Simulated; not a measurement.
# Simulated STM of Cr monolayer on Al(100), started ferromagnetic, part 2 of 3

What would an STM show on Cr monolayer on Al(100), started ferromagnetic at several biases?

Plane-wave DFT, PBE, built-in PAW (the session's first sound run).

So far, work function, upper face (eV): step 2 (relaxing the slab) 3.92.

In doubt: warnings of the run leave room for a lower electronic state, so energies may not be the lowest and differences between runs may mislead.

## Step 3: Images and spectra

This step: plane-wave DFT, PBE, built-in PAW; Tersoff-Hamann images.

In the Tersoff-Hamann model the current follows the density of the states between the Fermi level and the bias, at the tip's place. That density is a faint tail, so the mesh is dense, empty bands are added and converged tightly, and narrow windows give the spectrum.

input.yaml

```yaml
crystal:
  lattice:
    - [4.05, 0.0, 0.0]
    - [0.0, 4.05, 0.0]
    - [0.0, 0.0, 25.1]
  atoms:
    - { symbol: Al, position: [0.0, 0.0, 0.3386454183] }
    - { symbol: Al, position: [0.5, 0.5, 0.3386454183] }
    - { symbol: Al, position: [0.0, 0.5, 0.4193227092] }
    - { symbol: Al, position: [0.5, 0.0, 0.4193227092] }
    - { symbol: Al, position: [0.0, 0.0, 0.5018678863] }
    - { symbol: Al, position: [0.5, 0.5, 0.5018678863] }
    - { symbol: Al, position: [0.0, 0.5, 0.5857313565] }
    - { symbol: Al, position: [0.5, 0.0, 0.5857313565] }
    - { symbol: Cr, position: [0.0, 0.0, 0.6544048848], spin: 3.0 }
    - { symbol: Cr, position: [0.5, 0.5, 0.6544048848], spin: 3.0 }
magnetization:
  spin_polarized: true
kpoints:
  mp_grid: { grid: [16, 16, 1] }
hamiltonian:
  xc: pbe
scf:
  occupations: { method: fermi_dirac, width: 0.05 }
  convergence: { dr2_threshold: 1.0e-09 }
  n_extra_bands: 22
efield:
  axis: 3
  dipole_correction: true
  ramp_position: 0.97
  ramp_width: 0.06
output:
  band_densities:
    - { e_range: [-0.1, 0] }
    - { e_range: [-0.5, 0] }
    - { e_range: [-1.0, 0] }
    - { e_range: [0, 0.1] }
    - { e_range: [0, 0.5] }
    - { e_range: [0, 1.0] }
    - { e_range: [-2.0, -1.8] }
    - { e_range: [-1.8, -1.6] }
    - { e_range: [-1.6, -1.4] }
    - { e_range: [-1.4, -1.2] }
    - { e_range: [-1.2, -1.0] }
    - { e_range: [-1.0, -0.8] }
    - { e_range: [-0.8, -0.6] }
    - { e_range: [-0.6, -0.4] }
    - { e_range: [-0.4, -0.2] }
    - { e_range: [-0.2, 0.0] }
    - { e_range: [0.0, 0.2] }
    - { e_range: [0.2, 0.4] }
    - { e_range: [0.4, 0.6] }
    - { e_range: [0.6, 0.8] }
    - { e_range: [0.8, 1.0] }
    - { e_range: [1.0, 1.2] }
    - { e_range: [1.2, 1.4] }
    - { e_range: [1.4, 1.6] }
    - { e_range: [1.6, 1.8] }
    - { e_range: [1.8, 2.0] }
  band_residual_tolerance: 0.0001
  dos: { projected: true, e_range: [-5, 4] }
  write_potential: true
  write_density: true
  volumetric_format: npy
```

On the command line:

```console
$ dft run input.yaml --threads 2 --pin off --max-ram 3072MiB --backend cpu --events-out ev --progress --plain --runs-dir out
```

Numbers of over 12 decimals in the logs are rounded to 6 here.

The log of the run:

```text
[...]
Crystal: 10 atoms, lattice volume = 411.703 Å³
Basis set: ecut = 420 eV, 8099 PW (Γ)
Bands: 48, of which v1, the nominal top of the filled ones, is band 26 counted from 1 (25 counted from 0)
Symmetry: 16 space group operations
k-points: 45 of 256
[...]
Starting moments: Σ|m| = 6 μB on 2 of 10 sites
[...]
SCF iter   1: F=—  HF=-11054.313299 eV  |F-HF|=—  |Δ(HF+E_count)|=         —  Δρ=3.49e-2 (↑3.49e-2 ↓1.90e-2)  dr2=3.50e1  dr2_m=4.11e-1  M=4.958 μB ∫|m|=5.204 μB  β_m=1.00  ethr=3.10e-3  p=0.000 e·Å  D=4.72e-7 V/Å  ΔV_dip=-0.00 eV  dr2_dipole=1.51e0  V_vac-E_F(+/−)=6.46/6.46 eV  ⟨swp⟩=9.4  Hψ=24852  notcnv=0  defer=204
[...]
SCF iter  14: F=-11051.247600 eV  HF=-11051.247600 eV  |F-HF|=2.46e-10  |Δ(HF+E_count)|=  4.73e-11  Δρ=1.46e-7 (↑1.46e-7 ↓4.87e-8)  dr2=2.01e-10  dr2_m=2.03e-11  M=7.633 μB ∫|m|=8.071 μB  ethr=1.33e-12  p=0.040 e·Å  D=1.75e-2 V/Å  ΔV_dip=-0.44 eV  dr2_dipole=3.77e-11  V_vac-E_F(+/−)=3.91/4.35 eV  ⟨swp⟩=25.8  Hψ=32025  notcnv=0
SCF 1 converged in 14 iterations: F = -11051.247600 eV  dr2 = 2.01e-10
[...]
SCF converged after 14 iterations
Magnetization: 7.6328 μB (29.8164 up, 22.1836 down)
Absolute magnetization: 8.0743 μB (∫|ρ↑−ρ↓|, with the PAW one-centre terms)
[...]
Per-site moments (μB) at R_I (Å): [(0.00631796, 1.181310), (0.00631796, 1.181310), (0.00429109, 1.181310), (0.00429109, 1.181310), (0.010499, 1.181310), (0.010499, 1.181310), (-0.055047, 1.096954), (-0.055047, 1.096954), (3.310345, 1.096954), (3.310345, 1.096954)]
Free energy (F): -11051.247600 eV
[...]
Internal energy: -11051.193340 eV  (E = F + TS)
E sigma→0 (E₀):  -11051.220470 eV
Entropy (-TS):   -0.054259 eV (-5.426 meV/atom)
Fermi energy:    1.153611 eV
Dipole field:    D = 0.017457 V/Å  (p = 0.039718 e·Å, saw-weighted, corrected)
Work function:   Φ+ = 3.9146 eV   Φ− = 4.3527 eV
[...]
--- Band table (eV; the first three rows and the last of 90) ---
  k-point 0 ↑: bands = [... 22 lower, 0.2608, 0.3142, 0.4181, 0.4181, 0.5647, 0.5647, 1.2066, 1.6154, ... 18 higher]
  k-point 1 ↑: bands = [... 22 lower, 0.0817, 0.4076, 0.4447, 0.5482, 0.6477, 0.8390, 1.1875, 1.7237, ... 18 higher]
  k-point 2 ↑: bands = [... 22 lower, -0.0295, 0.4502, 0.4996, 0.5227, 0.8319, 1.1321, 1.1775, 1.5357, ... 18 higher]
  k-point 44 ↓: bands = [... 22 lower, 0.2362, 0.2362, 1.7042, 1.7042, 2.0861, 2.0861, 2.9389, 2.9389, ... 18 higher]
--- Band densities, each state counted as filled ---
  window                                       electrons  max residual (eV)  cut levels
  e_range: [-0.1, 0]                 0.421875 + 0.230469             2.4e-6           0
  e_range: [-0.5, 0]                 2.132812 + 1.417969             2.4e-6           0
  e_range: [-1, 0]                   5.273438 + 2.660156             2.9e-6           0
  e_range: [0, 0.1]                  0.363281 + 0.296875             5.2e-6           0
  e_range: [0, 0.5]                  1.398438 + 1.753906             1.1e-5           0
  e_range: [0, 1]                    2.625000 + 4.027344             4.8e-5           0
  e_range: [-2, -1.8]                0.687500 + 0.296875             1.2e-6           0
  e_range: [-1.8, -1.6]              0.660156 + 0.398438             1.3e-6           0
  e_range: [-1.6, -1.4]              1.402344 + 0.453125             1.3e-6           0
  e_range: [-1.4, -1.2]              1.078125 + 0.359375             1.8e-6           0
  e_range: [-1.2, -1]                0.863281 + 0.378906             1.4e-6           0
  e_range: [-1, -0.8]                0.984375 + 0.453125             1.5e-6           0
  e_range: [-0.8, -0.6]              1.492188 + 0.414062             2.4e-6           0
  e_range: [-0.6, -0.4]              1.335938 + 0.640625             2.9e-6           0
  e_range: [-0.4, -0.2]              0.789062 + 0.578125             2.4e-6           0
  e_range: [-0.2, 0]                 0.671875 + 0.574219             2.4e-6           0
  e_range: [0, 0.2]                  0.550781 + 0.972656             9.7e-6           0
  e_range: [0.2, 0.4]                0.500000 + 0.390625             9.3e-6           0
  e_range: [0.4, 0.6]                0.558594 + 0.746094             2.5e-5           0
  e_range: [0.6, 0.8]                0.429688 + 0.562500             3.9e-5           0
  e_range: [0.8, 1]                  0.585938 + 1.355469             4.8e-5           0
  e_range: [1, 1.2]                  0.421875 + 0.750000             3.1e-5           0
  e_range: [1.2, 1.4]                0.484375 + 0.421875             3.3e-5           0
  e_range: [1.4, 1.6]                0.171875 + 0.312500             3.1e-5           0
  e_range: [1.6, 1.8]                0.460938 + 0.898438             2.9e-5           0
  e_range: [1.8, 2]                  0.707031 + 0.824219             3.3e-5           0
```

Wall time 7.3 min (2 threads of Arm Neoverse N1, shared host); peak memory 2 GiB; 11 min of CPU time.

Reading the cycles: dr2 is the Hartree energy of the density residual (eV), the measure of convergence; HF is the Harris–Foulkes estimate of the energy, which meets the free energy F at convergence.

This step gave:

```
energy at zero smearing        : -11051.2205 eV
total moment                   : 7.633 μB
work function, upper face      : 3.915 eV
work function, lower face      : 4.353 eV
dipole along the normal        : 0.03972 e·Å
decay constant at -0.1 V       : 0.9827 Å⁻¹
decay constant at -0.5 V       : 1.015 Å⁻¹
decay constant at -1 V         : 1.051 Å⁻¹
decay constant at +0.1 V       : 1.043 Å⁻¹
decay constant at +0.5 V       : 1.024 Å⁻¹
decay constant at +1 V         : 0.9195 Å⁻¹
step between the vacuum levels : -0.4382 eV
```

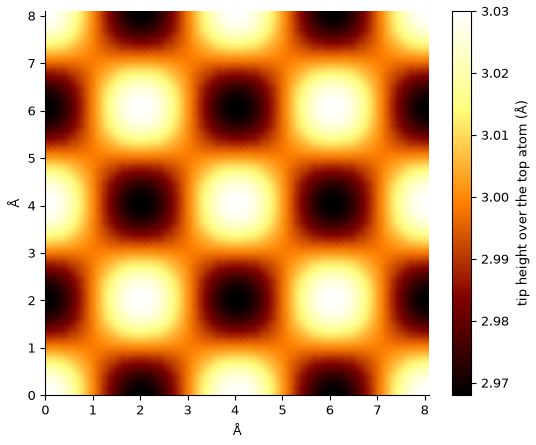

Tip height over the top atom over a1 and a2. Constant current at the density 1.514e-03 e/Å^3, sample bias +1 V, tip polarisation 0.4 along the up spin. The cell is repeated, with its origin at the lower left corner.

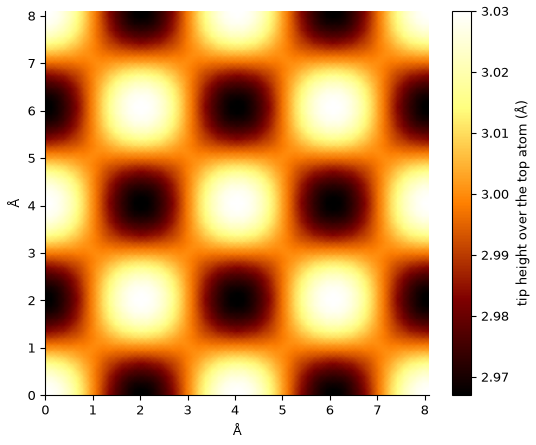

Tip height over the top atom over a1 and a2. Constant current at the density 1.208e-04 e/Å^3, sample bias -0.1 V. The cell is repeated, with its origin at the lower left corner.

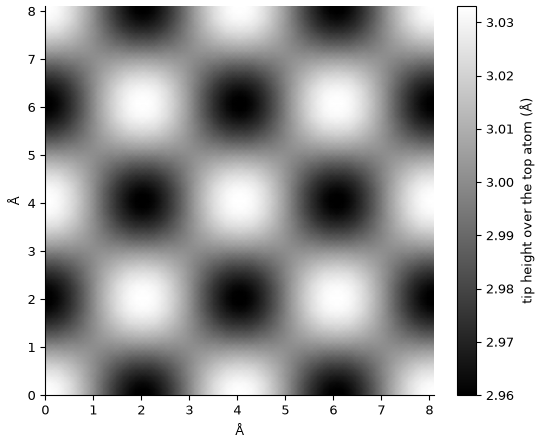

Tip height over the top atom over a1 and a2. Constant current at the density 3.804e-04 e/Å^3, sample bias -0.5 V, tip polarisation 0.4 along the up spin. The cell is repeated, with its origin at the lower left corner.

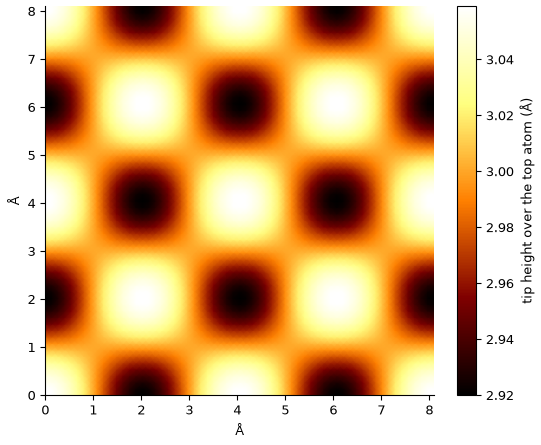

Tip height over the top atom over a1 and a2. Constant current at the density 5.589e-04 e/Å^3, sample bias -1 V, tip polarisation 0.4 along the up spin. The cell is repeated, with its origin at the lower left corner.

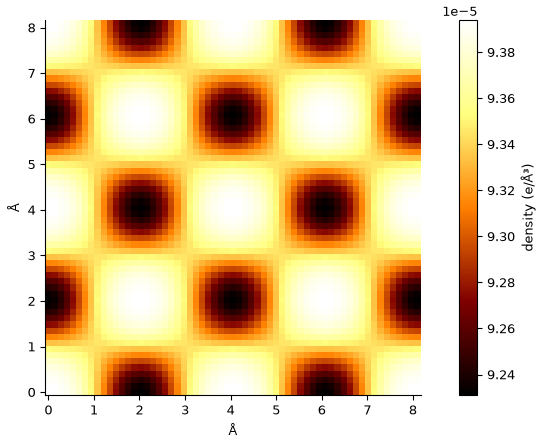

Density over a1 and a2. Constant height 4.5 Å over the top atom, sample bias +1 V, tip polarisation 0.4 along the up spin. The cell is repeated, with its origin at the lower left corner.

The local density of states 4 A over the top atom by energy, zero at the Fermi level; values in e/(Å³ eV):

```tsv
energy (eV)	mean over the cell	over the first top atom	over the second top atom	over Cr (atom 9)	over Al (atom 7)
-1.90	4.6e-6	3.6e-6	3.6e-6	3.6e-6	5.5e-6
-1.70	2.1e-5	1.9e-5	1.9e-5	1.9e-5	2.2e-5
-1.50	1.0e-4	9.9e-5	9.9e-5	9.9e-5	1.0e-4
-1.30	7.1e-5	7.2e-5	7.2e-5	7.2e-5	6.9e-5
-1.10	6.5e-5	6.8e-5	6.8e-5	6.8e-5	6.1e-5
-0.90	2.0e-5	2.5e-5	2.5e-5	2.5e-5	1.5e-5
-0.70	3.4e-5	3.6e-5	3.6e-5	3.6e-5	3.2e-5
-0.50	6.2e-5	6.3e-5	6.3e-5	6.3e-5	6.1e-5
-0.30	1.1e-4	1.1e-4	1.1e-4	1.1e-4	1.1e-4
-0.10	1.1e-4	1.1e-4	1.1e-4	1.1e-4	1.0e-4
-0.05	1.8e-4	1.8e-4	1.8e-4	1.8e-4	1.8e-4
0.05	8.9e-5	9.2e-5	9.2e-5	9.2e-5	8.6e-5
0.10	6.6e-5	6.7e-5	6.7e-5	6.7e-5	6.5e-5
0.30	1.2e-4	1.2e-4	1.2e-4	1.2e-4	1.2e-4
0.50	1.6e-4	1.6e-4	1.6e-4	1.6e-4	1.6e-4
0.70	8.9e-5	8.7e-5	8.7e-5	8.7e-5	9.2e-5
0.90	9.9e-4	9.8e-4	9.8e-4	9.8e-4	1.0e-3
1.10	2.5e-4	2.6e-4	2.6e-4	2.6e-4	2.5e-4
1.30	1.7e-4	1.8e-4	1.8e-4	1.8e-4	1.6e-4
1.50	1.4e-5	1.6e-5	1.6e-5	1.6e-5	1.1e-5
1.70	1.9e-4	2.1e-4	2.1e-4	2.1e-4	1.7e-4
1.90	3.8e-4	4.0e-4	4.0e-4	4.0e-4	3.5e-4
```

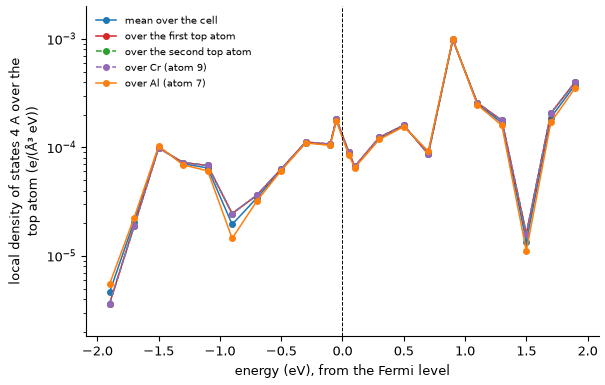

Local density of states 4 A over the top atom against energy.

The spin polarisation of the vacuum states at 4 A by energy, zero at the Fermi level:

```tsv
energy (eV)	mean over the cell	over the first top atom	over the second top atom	over Cr (atom 9)	over Al (atom 7)
-1.90	0.151	-0.0434	-0.0434	-0.0434	0.258
-1.70	0.799	0.783	0.783	0.783	0.809
-1.50	0.979	0.979	0.979	0.979	0.979
-1.30	0.930	0.932	0.932	0.932	0.926
-1.10	0.934	0.940	0.940	0.940	0.926
-0.90	0.533	0.628	0.628	0.628	0.371
-0.70	0.0845	0.150	0.150	0.150	0.00307
-0.50	-0.307	-0.261	-0.261	-0.261	-0.361
-0.30	0.0359	0.0606	0.0606	0.0606	0.00753
-0.10	0.494	0.519	0.519	0.519	0.466
-0.05	0.508	0.534	0.534	0.534	0.480
0.05	0.581	0.625	0.625	0.625	0.533
0.10	0.216	0.289	0.289	0.289	0.138
0.30	0.541	0.590	0.590	0.590	0.489
0.50	0.539	0.613	0.613	0.613	0.464
0.70	0.0161	0.149	0.149	0.149	-0.105
0.90	-0.710	-0.689	-0.689	-0.689	-0.731
1.10	-0.489	-0.463	-0.463	-0.463	-0.517
1.30	0.0975	0.116	0.116	0.116	0.0743
1.50	-0.621	-0.627	-0.627	-0.627	-0.614
1.70	-0.355	-0.356	-0.356	-0.356	-0.357
1.90	0.699	0.671	0.671	0.671	0.735
```

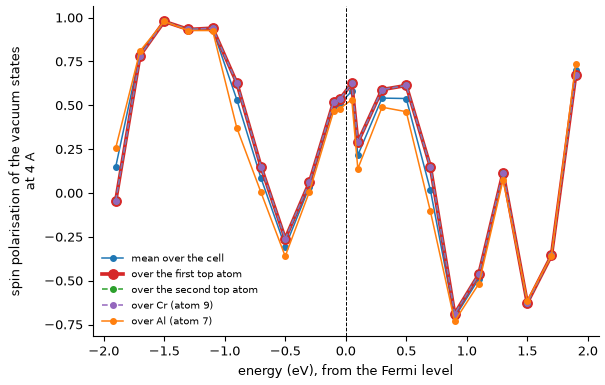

Spin polarisation of the vacuum states at 4 A against energy.

States from 0 to 0.1 eV. The planar mean of the window's density by height over the top atom:

```tsv
height over the top atom (Å)	planar mean of the window's density (e/Å³)
1.50	0.00115
1.75	7.5e-4
2.00	4.8e-4
2.25	3.0e-4
2.50	1.8e-4
2.75	1.1e-4
3.00	6.9e-5
3.25	4.1e-5
3.50	2.5e-5
3.75	1.5e-5
4.00	8.9e-6
4.25	5.2e-6
4.50	3.1e-6
4.75	1.8e-6
5.00	1.1e-6
5.25	6.1e-7
5.50	3.6e-7
5.75	2.1e-7
6.00	1.2e-7
6.25	6.8e-8
6.50	3.9e-8
6.75	2.3e-8
7.00	1.3e-8
```

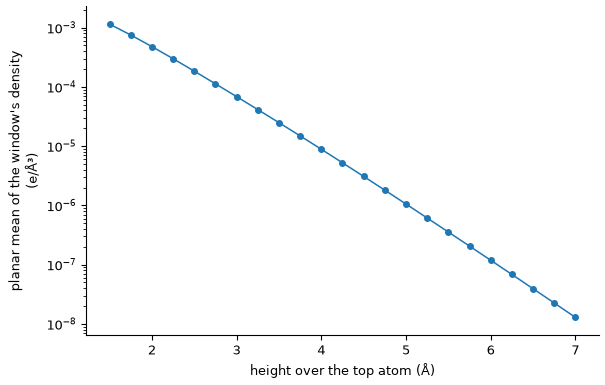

Planar mean of the window's density, plotted against height over the top atom.

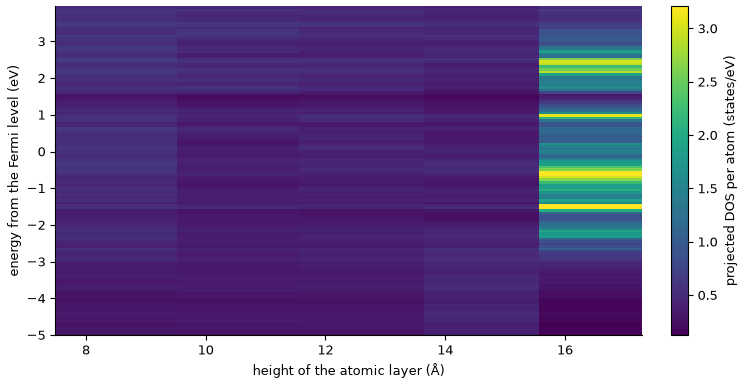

Projected DOS per atom over height of the atomic layer and energy from the Fermi level. Layers: Al2 Al2 Al2 Al2 Cr2 from below.

Site moment by atom:

```tsv
atom	site moment (μB)
Al1	0.01
Al2	0.01
Al3	0.00
Al4	0.00
Al5	0.01
Al6	0.01
Al7	-0.06
Al8	-0.06
Cr9	3.31
Cr10	3.31
```

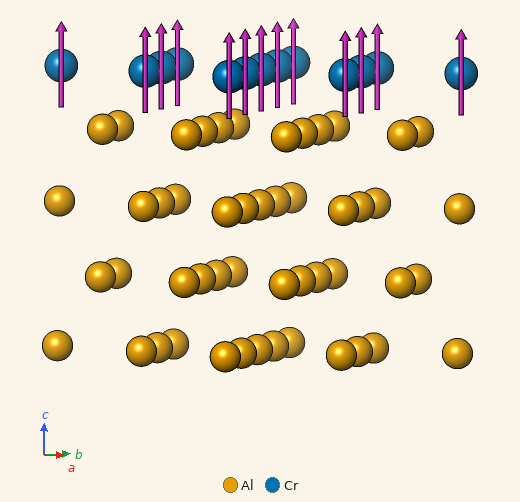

Site moment as arrows, the longest 3.31 μB. Up and down stand for the sign. Arrows give size and sign along the axis of quantisation, drawn up and down the page. 2×2×1 cells are drawn. Some periodic images of atoms are drawn too.

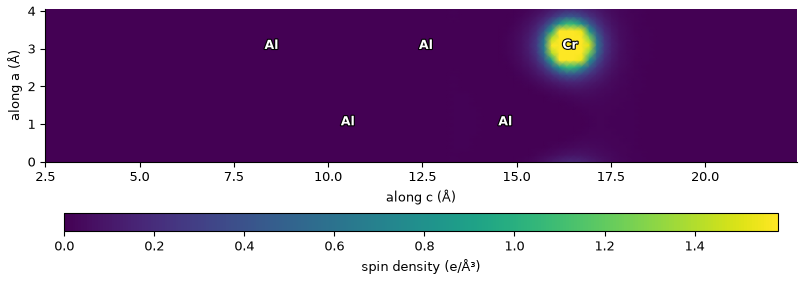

Spin density in the ca plane at fractional y = 0.000, with atoms of Al and Cr within 0.2 Å of it. The map starts off the cell's origin, so that atoms lie inside it. The far vacuum is left out of the map.

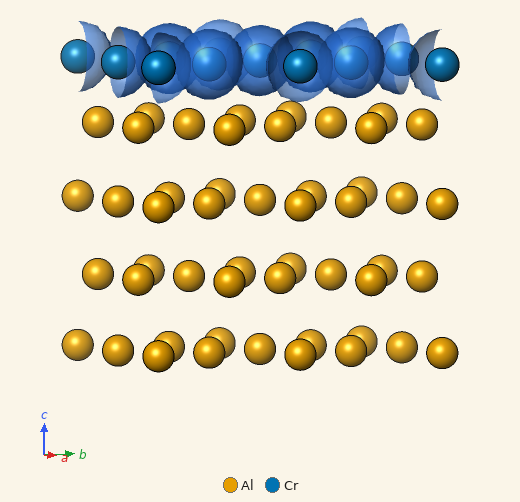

Surface of spin density = 0.21 e/Å³, which holds about 70 % of the integral of its size. 2×2×1 cells are drawn.

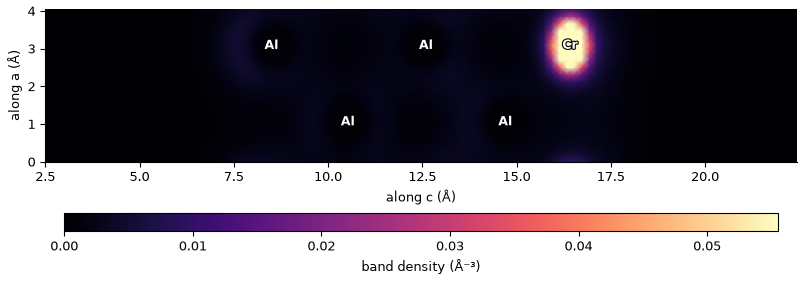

Band density in the ca plane at fractional y = 0.000, with atoms of Al and Cr within 0.2 Å of it. The map starts off the cell's origin, so that atoms lie inside it. The far vacuum is left out of the map.

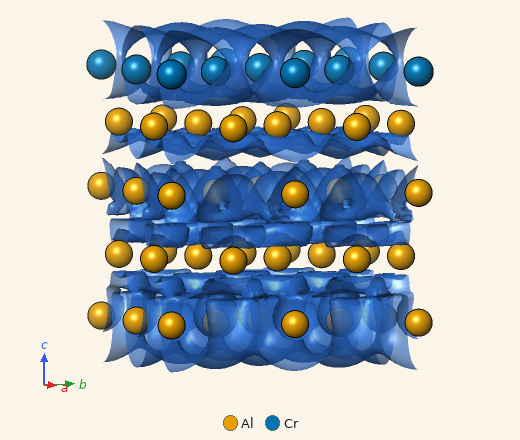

Surface of band density = 0.0024 Å⁻³, which holds about 70 % of the integral of its size. 2×2×1 cells are drawn.

(Part 2 of 3 ends here.)

[Logs are printed without paths, hosts, clocks, repeated set-up lines and the standing remarks that a program may print on its own settings, such as how far it seeks lower states.]

[Hosts, paths, dates, database ids (printed as entryN), source tags and the programs' standing remarks are cut or masked in the printed files.]
